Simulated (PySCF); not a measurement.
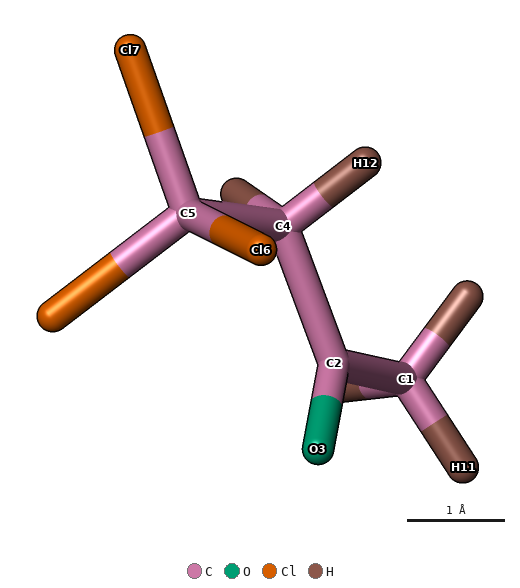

*The structure as given in the input (stick view, seen at a tilt; atoms are numbered from 1 in the order of the input).*

Bond lengths as drawn: C–C 1.50 to 1.53 Å, C–Cl 1.77 to 1.79 Å, C–H 1.09 Å and C–O 1.20 Å.

**Excited-state calculation, with input and output: C₄H₅Cl₃O**

System: C₄H₅Cl₃O, SMILES CC(=O)CC(Cl)(Cl)Cl.
Method: TDDFT OLYP/def2-SVPD, vertical, gas phase, core orbitals frozen in the response (PySCF 2.14.0).

The geometry comes from this level: GFN2-xTB. It belongs to a series of runs on one base structure; here: OLYP/def2-SVPD; 1 states.

### What the program printed
```
coarse grid: 13408 points
cycle   1  E = -1610.2770360813  dE =  9.342e-01  |g| = 9.292e-01  |ddm| = 6.365e+00
cycle   2  E = -1606.9741226262  dE =  3.303e+00  |g| = 3.127e+00  |ddm| = 6.233e+00
cycle   3  E = -1610.3594666736  dE = -3.385e+00  |g| = 6.102e-01  |ddm| = 5.803e+00
cycle   4  E = -1610.4614499869  dE = -1.020e-01  |g| = 1.729e-01  |ddm| = 1.442e+00
cycle   5  E = -1610.4617024485  dE = -2.525e-04  |g| = 1.722e-01  |ddm| = 6.933e-01
cycle   6  E = -1610.4684396112  dE = -6.737e-03  |g| = 5.136e-02  |ddm| = 3.724e-01
cycle   7  E = -1610.4690511206  dE = -6.115e-04  |g| = 1.275e-02  |ddm| = 9.897e-02
cycle   8  E = -1610.4690895908  dE = -3.847e-05  |g| = 3.763e-03  |ddm| = 2.999e-02
cycle   9  E = -1610.4690931315  dE = -3.541e-06  |g| = 1.021e-03  |ddm| = 7.619e-03
final grid: 118144 points
cycle  10  E = -1610.6490004437  dE = -2.880e-05  |g| = 2.394e-02  |ddm| = 2.719e-01
cycle  11  E = -1610.6484126896  dE =  5.878e-04  |g| = 5.919e-02  |ddm| = 1.092e-01
cycle  12  E = -1610.6491020322  dE = -6.893e-04  |g| = 9.078e-03  |ddm| = 7.888e-02
cycle  13  E = -1610.6491213113  dE = -1.928e-05  |g| = 8.431e-04  |ddm| = 1.686e-02
cycle  14  E = -1610.6491214590  dE = -1.477e-07  |g| = 3.981e-04  |ddm| = 2.185e-03
cycle  15  E = -1610.6491214971  dE = -3.804e-08  |g| = 1.162e-04  |ddm| = 1.117e-03
cycle  16  E = -1610.6491215004  dE = -3.313e-09  |g| = 2.794e-05  |ddm| = 2.591e-04
cycle  17  E = -1610.6491215006  dE = -1.978e-10  |g| = 5.981e-06  |ddm| = 6.622e-05
```

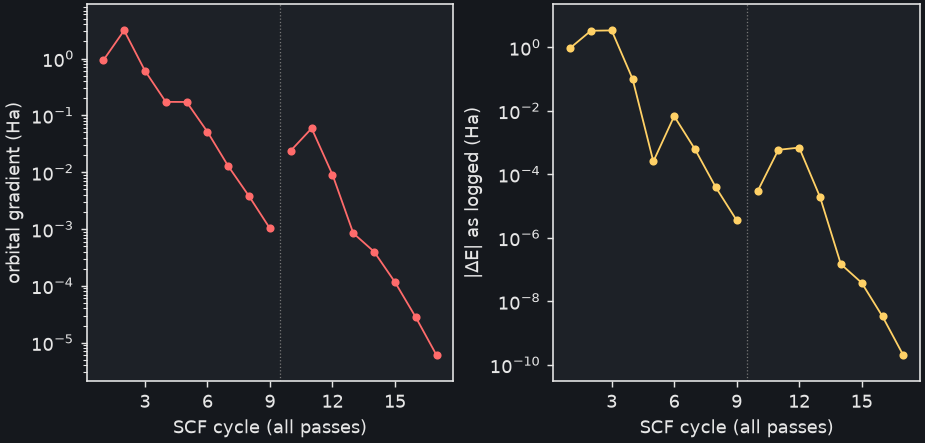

*Convergence of the self-consistent field: orbital gradient and size of the energy change against the SCF cycle. The dotted line marks the change from a coarse to the final integration grid.*

The first 9 cycles use a coarse grid, the final grid takes over at cycle 10, and the field converges after 17 cycles in all.

```
converged SCF energy = -1610.6491215006

Static polarisability (au): isotropic 95.576, principal 87.615 93.989 105.124

Singlet excitations
state   eV       nm        f      main configurations
  1   4.2824    289.5   0.00050   H->L 0.95
```

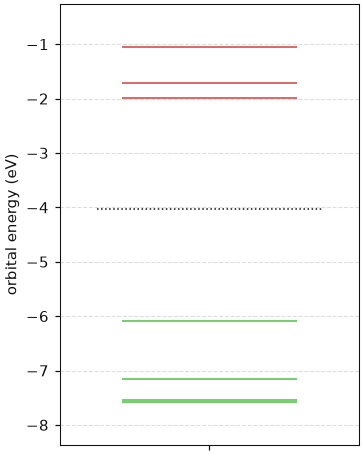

*Orbital energies near the frontier; the dotted line parts filled from empty levels, and levels within 0.02 eV of each other stand side by side.*

Highest filled −6.08 eV, lowest empty −1.99 eV, 4.09 eV apart.

This output came from the following input.

### The input
```
{"job": {"kind": "uv", "xc": "OLYP", "basis": "def2-SVPD", "nstates": 1, "ntriplets": 0, "tda": false}, "charge": 0, "multiplicity": 1}
C     -2.027966    -0.108242    -0.018775
C     -0.663905     0.361861    -0.444061
O     -0.467453     1.058569    -1.397602
C      0.448597    -0.157036     0.471880
C      1.846533     0.053539    -0.077751
Cl     2.219767     1.777878    -0.250766
Cl     3.035658    -0.663376     1.047846
Cl     2.025864    -0.745561    -1.653514
H     -2.140707    -0.066481     1.060846
H     -2.151323    -1.143042    -0.335086
H     -2.793722     0.492908    -0.501154
H      0.368869     0.362794     1.430349
H      0.295398    -1.223325     0.650061
```

The first line tells a small driver script what to run in PySCF; the rest is the geometry in Å.

Launched with:
```bash
OMP_NUM_THREADS=1 python <driver script> task.json out
```

### Results in brief

```csv
quantity,value
outcome,converged
total energy,−1610.649122 hartree
HOMO,−6.08 eV
LUMO,−1.99 eV
dipole moment,3.76 D
mean polarisability,95.58 a.u.
lowest excitation,4.28 eV
hardware,"1 CPU thread, shared host"
wall time,38 s
peak memory,0.75 GiB
```

### Remarks

Settings chosen away from the usual ones: OLYP/def2-SVPD; 1 states.

Hardware used: one thread of Arm Neoverse V2. The machine was shared with other jobs.
